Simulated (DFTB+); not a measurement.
## Run report: CuNH2, geometry relaxation (part 1 of 3)

- system: CuNH2
- method: GFN2-xTB, R-SCC, dispersion built in (DFTB+ 25.1)

The geometry comes from this level: PBE0-D4/def2-TZVP.

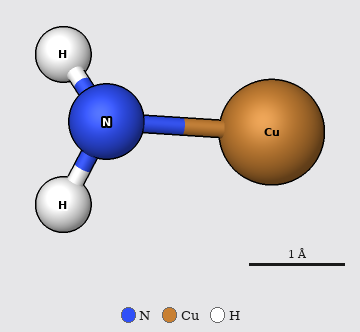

**Figure 1.** The structure as given in the input (ball-and-stick view, seen at a tilt). Sticks mark near contacts. Bond lengths as drawn: Cu–N 1.83 Å and H–N 1.02 Å.

Key numbers

| quantity | value |
| --- | --- |
| outcome | converged |
| Mermin free energy | −7.767726 hartree |
| basis functions | 15 |
| largest force | 0.001 eV/Å |
| HOMO | −8.51 eV |
| LUMO | −4.87 eV |
| dipole moment | 3.83 D |
| hardware | 1 thread of Intel Xeon @ 2.90GHz (Ice Lake), 32 GiB of memory available, shared host |
| peak memory | 0.07 GiB |

Settings noted for this run: gtol.

Input file (dftb_in.hsd)
```
Geometry {
  TypeNames {
    "N" "Cu" "H"
  }
  TypesAndCoordinates [Angstrom] {
    1 -0.277300 0.250900 0.117500
    2 1.383600 -0.301600 0.652600
    3 -0.862400 -0.581500 0.055500
    3 -0.188400 0.571900 -0.845900
  }
}
Driver = GeometryOptimisation {
  Optimiser = Rational {}
  MaxSteps = 200
  Convergence {
    GradElem = 1e-05
  }
  AppendGeometries = Yes
}
Hamiltonian = xTB {
  Method = "GFN2-xTB"
  Charge = 0
  SCCTolerance = 1e-08
}
Analysis {
  PrintForces = Yes
}
Options {
  WriteResultsTag = Yes
}
ParserOptions {
  ParserVersion = 14
}
```

Launch command:
```bash
dftb+ > dftb.out
```

Output
```
|  DFTB+ development version (commit: a23bfb2)

Reading input file 'dftb_in.hsd'
Parser version: 14

--------------------------------------------------------------------------------

Processed input in HSD format written to 'dftb_pin.hsd'

Starting initialization...
--------------------------------------------------------------------------------
OpenMP threads:              1
Chosen random seed:          1529905393
Current stacksize:           unlimited
Mode:                        Geometry optimisation relaxation
Self consistent charges:     Yes
SCC-tolerance:                 0.100000E-07
Max. scc iterations:                    100
Shell resolved Hubbard:      Yes
Spin polarisation:           No
Nr. of up electrons:             9.000000
Nr. of down electrons:           9.000000
Periodic boundaries:         No
Electronic solver:           Relatively robust
Mixer:                       Broyden mixer
Mixing parameter:                  0.200000
Nr. of chrg. vec. in memory:            100
Max. SCC-cycles:                        100
Max. nr. of geometry steps:             200
tblite library version:      0.3.0
-> parametrization:          GFN2-xTB
-> repulsion:                Yes
-> dispersion:               Yes
-> halogen bonding:          No
-> electrostatics:           Yes
   -> isotropic:             Yes
   -> anisotropic:           Yes
   -> third-order:           Yes
Electronic temperature:              0.950045E-03 H      0.258520E-01 eV
Initial charges:             Set automatically (system chrg:   0.000E+00)
Included shells:             N:  s, p
                            Cu:  d, s, p
                             H:  s
Extra options:
                             Mulliken analysis
                             Force calculation
Force type                   original

--------------------------------------------------------------------------------

***  Geometry step: 0

 iSCC Total electronic   Diff electronic      SCC error
    1   -0.77307471E+01    0.00000000E+00    0.11863779E+01
    2   -0.77738936E+01   -0.77307471E+01    0.76562648E+00
    3   -0.78020701E+01   -0.43146501E-01    0.34036425E+00
    4   -0.78027740E+01   -0.28176493E-01    0.24656064E+00
    5   -0.78019658E+01   -0.70391483E-03    0.49520265E-01
    6   -0.78027371E+01    0.80824941E-03    0.32507837E-01
    7   -0.78030504E+01   -0.77128508E-03    0.40814514E-02
    8   -0.78031773E+01   -0.31329408E-03    0.18112364E-02
    9   -0.78031885E+01   -0.12691779E-03    0.15041614E-02
   10   -0.78031725E+01   -0.11234792E-04    0.53983962E-03
   11   -0.78031703E+01    0.16005744E-04    0.14563062E-03
   12   -0.78031700E+01    0.22077435E-05    0.28631974E-04
   13   -0.78031701E+01    0.33298892E-06    0.21500093E-05
   14   -0.78031701E+01   -0.14563555E-06    0.11944337E-05
   15   -0.78031701E+01   -0.14192709E-08    0.14233782E-06
   16   -0.78031701E+01    0.49308957E-07    0.41057798E-07
   17   -0.78031701E+01    0.36375223E-08    0.25709858E-07
   18   -0.78031701E+01    0.39285641E-09    0.48560675E-08

Total Energy:                       -7.7655815451 H         -211.3122 eV
Extrapolated to 0K:                 -7.7655815451 H         -211.3122 eV
Total Mermin free energy:           -7.7655815451 H         -211.3122 eV
Force related energy:               -7.7655815451 H         -211.3122 eV

total energy  -7.7655815E+00 H       energy change -7.7655815E+00 H
gradient norm  1.5885660E-02 H/a0    max. gradient  9.1944418E-03 H/a0
step length    0.0000000E+00 a0      max. step      0.0000000E+00 a0

--------------------------------------------------------------------------------

***  Geometry step: 1

 iSCC Total electronic   Diff electronic      SCC error
    1   -0.78044174E+01    0.00000000E+00    0.86788451E-02
    2   -0.78044323E+01   -0.12472805E-02    0.59102151E-02
    3   -0.78044820E+01   -0.14934153E-04    0.24116013E-02
    4   -0.78045220E+01   -0.49747116E-04    0.12384194E-02
    5   -0.78045139E+01   -0.39970021E-04    0.27274290E-03
    6   -0.78045116E+01    0.80632458E-05    0.61588305E-04
    7   -0.78045123E+01    0.23265986E-05    0.29349226E-04
    8   -0.78045129E+01   -0.71091819E-06    0.69669948E-05
    9   -0.78045129E+01   -0.59093793E-06    0.45774375E-05
   10   -0.78045129E+01   -0.57380767E-08    0.75938857E-06
   11   -0.78045129E+01    0.30910585E-07    0.80546083E-07
   12   -0.78045129E+01    0.19930504E-07    0.40221070E-07
   13   -0.78045129E+01   -0.11672814E-08    0.13631440E-07
   14   -0.78045129E+01   -0.15687993E-08    0.12330509E-08

Total Energy:                       -7.7658132172 H         -211.3185 eV
Extrapolated to 0K:                 -7.7658132172 H         -211.3185 eV
Total Mermin free energy:           -7.7658132172 H         -211.3185 eV
Force related energy:               -7.7658132172 H         -211.3185 eV

total energy  -7.7658132E+00 H       energy change -2.3167206E-04 H
gradient norm  1.3729240E-02 H/a0    max. gradient  7.5664006E-03 H/a0
step length    1.5885660E-02 a0      max. step      9.1944418E-03 a0

--------------------------------------------------------------------------------

***  Geometry step: 2

 iSCC Total electronic   Diff electronic      SCC error
    1   -0.78094786E+01    0.00000000E+00    0.43575127E-01
    2   -0.78095666E+01   -0.49657184E-02    0.29991750E-01
    3   -0.78098077E+01   -0.87973059E-04    0.14936359E-01
    4   -0.78099677E+01   -0.24108961E-03    0.75210671E-02
    5   -0.78099232E+01   -0.16007842E-03    0.24322021E-02
    6   -0.78099130E+01    0.44518951E-04    0.47743490E-03
    7   -0.78099215E+01    0.10186155E-04    0.20655685E-03
    8   -0.78099236E+01   -0.84763347E-05    0.16212167E-03
    9   -0.78099252E+01   -0.21019249E-05    0.32135665E-04
   10   -0.78099250E+01   -0.16360645E-05    0.47323151E-05
   11   -0.78099249E+01    0.27314265E-06    0.39985147E-05
   12   -0.78099248E+01    0.32281725E-07    0.45534204E-06
   13   -0.78099249E+01    0.96808683E-07    0.58304073E-07
   14   -0.78099249E+01   -0.11302367E-07    0.54559960E-07
   15   -0.78099249E+01   -0.15119817E-09    0.42577922E-08

Total Energy:                       -7.7668116312 H         -211.3457 eV
Extrapolated to 0K:                 -7.7668116312 H         -211.3457 eV
Total Mermin free energy:           -7.7668116312 H         -211.3457 eV
Force related energy:               -7.7668116312 H         -211.3457 eV

total energy  -7.7668116E+00 H       energy change -9.9841404E-04 H
gradient norm  1.2839616E-02 H/a0    max. gradient  6.6112332E-03 H/a0
step length    1.0992792E-01 a0      max. step      6.1706888E-02 a0

--------------------------------------------------------------------------------

***  Geometry step: 3

 iSCC Total electronic   Diff electronic      SCC error
    1   -0.78107130E+01    0.00000000E+00    0.19443823E-01
    2   -0.78107320E+01   -0.78818556E-03    0.14777537E-01
    3   -0.78107795E+01   -0.18947479E-04    0.66529747E-02
    4   -0.78108144E+01   -0.47501746E-04    0.39382979E-02
    5   -0.78107962E+01   -0.34901261E-04    0.11117119E-02
    6   -0.78107925E+01    0.18168583E-04    0.34890541E-03
    7   -0.78107996E+01    0.37372615E-05    0.14374113E-03
    8   -0.78108006E+01   -0.71079035E-05    0.67611634E-04
    9   -0.78108011E+01   -0.99823982E-06    0.17793927E-04
   10   -0.78108009E+01   -0.50716232E-06    0.33899159E-05
   11   -0.78108009E+01    0.16218311E-06    0.13119887E-05
   12   -0.78108009E+01    0.34814843E-07    0.35216795E-06
   13   -0.78108009E+01    0.15145002E-07    0.65008422E-07
   14   -0.78108009E+01   -0.62986265E-08    0.32881028E-08

Total Energy:                       -7.7672290062 H         -211.3571 eV
Extrapolated to 0K:                 -7.7672290062 H         -211.3571 eV
Total Mermin free energy:           -7.7672290062 H         -211.3571 eV
Force related energy:               -7.7672290062 H         -211.3571 eV

total energy  -7.7672290E+00 H       energy change -4.1737497E-04 H
gradient norm  1.0165795E-02 H/a0    max. gradient  6.4187876E-03 H/a0
step length    8.3857542E-02 a0      max. step      4.5332878E-02 a0

--------------------------------------------------------------------------------

***  Geometry step: 4

 iSCC Total electronic   Diff electronic      SCC error
    1   -0.78104445E+01    0.00000000E+00    0.14304918E-01
    2   -0.78104335E+01    0.35641334E-03    0.10921926E-01
    3   -0.78103798E+01    0.10999875E-04    0.59187642E-02
    4   -0.78103775E+01    0.53716547E-04    0.27029381E-02
    5   -0.78103571E+01    0.22252511E-05    0.96791351E-03
    6   -0.78103493E+01    0.20482865E-04    0.25684443E-03
    7   -0.78103533E+01    0.77513852E-05    0.43250097E-04
    8   -0.78103534E+01   -0.39764095E-05    0.15672398E-04
    9   -0.78103534E+01   -0.79351122E-07    0.44675346E-05
   10   -0.78103533E+01    0.99644559E-09    0.11782936E-05
   11   -0.78103533E+01    0.10132289E-06    0.24712398E-06
   12   -0.78103533E+01    0.32460967E-09    0.13376791E-06
   13   -0.78103533E+01   -0.47017235E-09    0.32487615E-07
   14   -0.78103533E+01   -0.11870416E-09    0.49174659E-08

Total Energy:                       -7.7674321344 H         -211.3626 eV
Extrapolated to 0K:                 -7.7674321344 H         -211.3626 eV
Total Mermin free energy:           -7.7674321344 H         -211.3626 eV
Force related energy:               -7.7674321344 H         -211.3626 eV

total energy  -7.7674321E+00 H       energy change -2.0312824E-04 H
gradient norm  1.0069894E-02 H/a0    max. gradient  6.9711827E-03 H/a0
step length    7.1043747E-02 a0      max. step      3.5834779E-02 a0

--------------------------------------------------------------------------------

***  Geometry step: 5

 iSCC Total electronic   Diff electronic      SCC error
    1   -0.78100315E+01    0.00000000E+00    0.18204384E-01
    2   -0.78100056E+01    0.32178546E-03    0.16629346E-01
    3   -0.78098808E+01    0.25842355E-04    0.76551425E-02
    4   -0.78098787E+01    0.12480733E-03    0.20987595E-02
    5   -0.78098647E+01    0.21479221E-05    0.40000011E-03
    6   -0.78098640E+01    0.13931159E-04    0.19190630E-03
    7   -0.78098683E+01    0.76999804E-06    0.47941057E-04
    8   -0.78098680E+01   -0.43095486E-05    0.91367795E-05
    9   -0.78098680E+01    0.29238833E-06    0.60762023E-05
   10   -0.78098679E+01    0.34729243E-07    0.19571708E-05
   11   -0.78098679E+01    0.76998226E-07    0.23784811E-06
   12   -0.78098679E+01    0.21623233E-07    0.16030326E-06
   13   -0.78098679E+01   -0.34207570E-09    0.63959047E-07
   14   -0.78098679E+01   -0.13724346E-08    0.53789931E-08

Total Energy:                       -7.7675742065 H         -211.3664 eV
Extrapolated to 0K:                 -7.7675742065 H         -211.3664 eV
Total Mermin free energy:           -7.7675742065 H         -211.3664 eV
Force related energy:               -7.7675742065 H         -211.3664 eV

total energy  -7.7675742E+00 H       energy change -1.4207208E-04 H
gradient norm  8.9187313E-03 H/a0    max. gradient  5.5201998E-03 H/a0
step length    4.6213892E-02 a0      max. step      2.0817357E-02 a0

--------------------------------------------------------------------------------

***  Geometry step: 6

 iSCC Total electronic   Diff electronic      SCC error
    1   -0.78096930E+01    0.00000000E+00    0.36780564E-01
    2   -0.78096536E+01    0.17488924E-03    0.33353426E-01
    3   -0.78094216E+01    0.39326268E-04    0.84349924E-02
    4   -0.78094682E+01    0.23200491E-03    0.29697020E-02
    5   -0.78094701E+01   -0.46542262E-04    0.66176917E-03
    6   -0.78094726E+01   -0.19473973E-05    0.25066958E-03
    7   -0.78094756E+01   -0.24467636E-05    0.80748023E-04
    8   -0.78094751E+01   -0.30690237E-05    0.21777471E-04
    9   -0.78094750E+01    0.49847096E-06    0.10516176E-04
   10   -0.78094749E+01    0.15467901E-06    0.17246892E-05
   11   -0.78094749E+01    0.71662712E-07    0.32152449E-06
   12   -0.78094749E+01   -0.24240014E-08    0.26040271E-06
   13   -0.78094749E+01    0.11956098E-08    0.17111418E-07
   14   -0.78094749E+01    0.30310314E-08    0.58694091E-08

Total Energy:                       -7.7677096728 H         -211.3701 eV
Extrapolated to 0K:                 -7.7677096728 H         -211.3701 eV
Total Mermin free energy:           -7.7677096728 H         -211.3701 eV
Force related energy:               -7.7677096728 H         -211.3701 eV

total energy  -7.7677097E+00 H       energy change -1.3546626E-04 H
gradient norm  3.4408426E-03 H/a0    max. gradient  2.2309358E-03 H/a0
step length    4.8324416E-02 a0      max. step      2.6487761E-02 a0

--------------------------------------------------------------------------------

***  Geometry step: 7

 iSCC Total electronic   Diff electronic      SCC error
    1   -0.78096602E+01    0.00000000E+00    0.10008015E-01
    2   -0.78096551E+01   -0.18525467E-03    0.90503349E-02
    3   -0.78096267E+01    0.50529261E-05    0.21501749E-02
    4   -0.78096392E+01    0.28383949E-04    0.88321879E-03
    5   -0.78096378E+01   -0.12508629E-04    0.10450865E-03
    6   -0.78096373E+01    0.14166752E-05    0.54017237E-04
    7   -0.78096366E+01    0.48382127E-06    0.22991093E-04
    8   -0.78096363E+01    0.72103154E-06    0.50326842E-05
    9   -0.78096363E+01    0.30984321E-06    0.19619682E-05
   10   -0.78096363E+01   -0.25135527E-07    0.62151386E-06
   11   -0.78096364E+01   -0.11980325E-07    0.12608181E-06
   12   -0.78096364E+01   -0.42251314E-08    0.17583159E-07
   13   -0.78096364E+01    0.10530306E-08    0.72772295E-08

Total Energy:                       -7.7677227083 H         -211.3705 eV
Extrapolated to 0K:                 -7.7677227083 H         -211.3705 eV
Total Mermin free energy:           -7.7677227083 H         -211.3705 eV
Force related energy:               -7.7677227083 H         -211.3705 eV

total energy  -7.7677227E+00 H       energy change -1.3035515E-05 H
gradient norm  7.3101785E-04 H/a0    max. gradient  3.3757905E-04 H/a0
step length    8.3450519E-03 a0      max. step      5.3785562E-03 a0

--------------------------------------------------------------------------------

***  Geometry step: 8

 iSCC Total electronic   Diff electronic      SCC error
    1   -0.78096712E+01    0.00000000E+00    0.98411940E-03
    2   -0.78096713E+01   -0.34863655E-04    0.87757062E-03
    3   -0.78096712E+01   -0.85362100E-07    0.41335610E-03
    4   -0.78096705E+01    0.14495202E-06    0.18592469E-03
    5   -0.78096717E+01    0.66649151E-06    0.20807567E-04
    6   -0.78096716E+01   -0.12337615E-05    0.14664077E-04
    7   -0.78096713E+01    0.83490950E-07    0.49208909E-05
    8   -0.78096713E+01    0.31421864E-06    0.78705689E-06
    9   -0.78096713E+01    0.44072754E-07    0.16170874E-06
   10   -0.78096713E+01   -0.66185395E-08    0.79229245E-07
   11   -0.78096713E+01   -0.99988995E-09    0.19877550E-07
   12   -0.78096713E+01   -0.51972560E-09    0.42257649E-08

Total Energy:                       -7.7677235997 H         -211.3705 eV
Extrapolated to 0K:                 -7.7677235997 H         -211.3705 eV
Total Mermin free energy:           -7.7677235997 H         -211.3705 eV
Force related energy:               -7.7677235997 H         -211.3705 eV

total energy  -7.7677236E+00 H       energy change -8.9145396E-07 H
gradient norm  6.9880143E-04 H/a0    max. gradient  3.7190464E-04 H/a0
step length    3.2110286E-03 a0      max. step      1.8313595E-03 a0

--------------------------------------------------------------------------------

***  Geometry step: 9

 iSCC Total electronic   Diff electronic      SCC error
    1   -0.78096617E+01    0.00000000E+00    0.10966127E-02
    2   -0.78096613E+01    0.96181501E-05    0.84226273E-03
    3   -0.78096591E+01    0.32546663E-06    0.42195303E-03
    4   -0.78096572E+01    0.22639936E-05    0.25710746E-03
    5   -0.78096589E+01    0.18750740E-05    0.25990991E-04
    6   -0.78096588E+01   -0.16502366E-05    0.18619896E-04
    7   -0.78096585E+01    0.46217174E-07    0.65162581E-05
    8   -0.78096584E+01    0.31961231E-06    0.11203666E-05
    9   -0.78096584E+01    0.71451637E-07    0.21386056E-06
   10   -0.78096584E+01   -0.78827354E-08    0.15607191E-06
   11   -0.78096584E+01   -0.12871544E-08    0.26008473E-07
   12   -0.78096584E+01   -0.22042013E-08    0.43157138E-08

Total Energy:                       -7.7677245600 H         -211.3705 eV
Extrapolated to 0K:                 -7.7677245600 H         -211.3705 eV
Total Mermin free energy:           -7.7677245600 H         -211.3705 eV
Force related energy:               -7.7677245600 H         -211.3705 eV

total energy  -7.7677246E+00 H       energy change -9.6028194E-07 H
gradient norm  7.2027406E-04 H/a0    max. gradient  4.1539654E-04 H/a0
step length    4.2923062E-03 a0      max. step      2.4881585E-03 a0

--------------------------------------------------------------------------------

***  Geometry step: 10

 iSCC Total electronic   Diff electronic      SCC error
    1   -0.78095966E+01    0.00000000E+00    0.11361157E-02
    2   -0.78095957E+01    0.61846744E-04    0.78166283E-03
    3   -0.78095917E+01    0.85136135E-06    0.32777357E-03
    4   -0.78095889E+01    0.40716344E-05    0.21083321E-03
    5   -0.78095901E+01    0.27383835E-05    0.21782757E-04
    6   -0.78095901E+01   -0.12065229E-05    0.15666822E-04
    7   -0.78095899E+01    0.18086387E-07    0.49519322E-05
    8   -0.78095898E+01    0.19763230E-06    0.99025285E-06
    9   -0.78095898E+01    0.69632820E-07    0.17465134E-06
   10   -0.78095898E+01   -0.25619302E-08    0.12144731E-06
   11   -0.78095898E+01   -0.14525865E-08    0.24418697E-07
   12   -0.78095898E+01   -0.26820279E-08    0.32426976E-08

Total Energy:                       -7.7677253117 H         -211.3706 eV
Extrapolated to 0K:                 -7.7677253117 H         -211.3706 eV
Total Mermin free energy:           -7.7677253117 H         -211.3706 eV
Force related energy:               -7.7677253117 H         -211.3706 eV

total energy  -7.7677253E+00 H       energy change -7.5169530E-07 H
gradient norm  4.6183163E-04 H/a0    max. gradient  2.9691372E-04 H/a0
step length    3.7701187E-03 a0      max. step      2.0884736E-03 a0
```

Time and hardware: the DFTB+ run behind this (4 atoms in its input) took 0.16 s on one thread of Intel Xeon Platinum 8375C (Ice Lake). The machine was shared with other jobs.
